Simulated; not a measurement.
```xyz
4
charge 0, multiplicity 2
B     0.7450    0.9011   -0.1562
Zn   -0.5350   -0.6136   -0.0878
F    -1.6784   -1.9426   -0.1668
H     1.4684    1.6551    0.4108
```

Describe the molecule in this file.

Formula BFHZn. Its SMILES string is `[BH][Zn][F]`. Among its groups: B–H bond. It is an open-shell species. All atoms lie on one plane. Coordination: 1 B bent; 1 Zn linear.

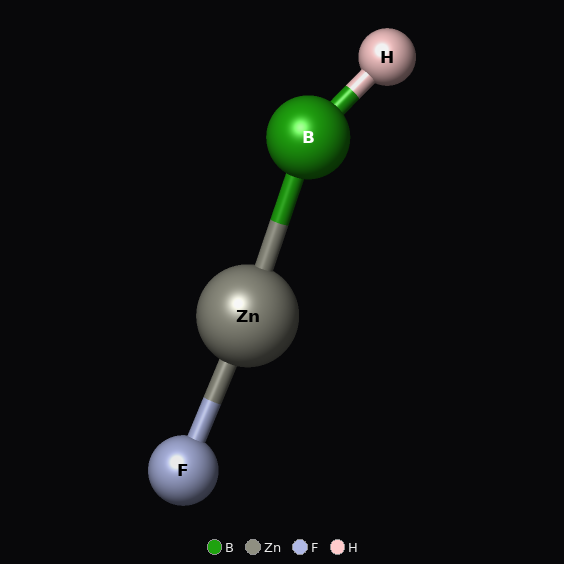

The picture comes from a calculation with the program.

The PBE0-D4/def2-TZVPP run behind this (4 atoms in its input) needed 7.5 s of wall time on 2 threads of Arm Neoverse V2. The host was shared, and the program was a development build.
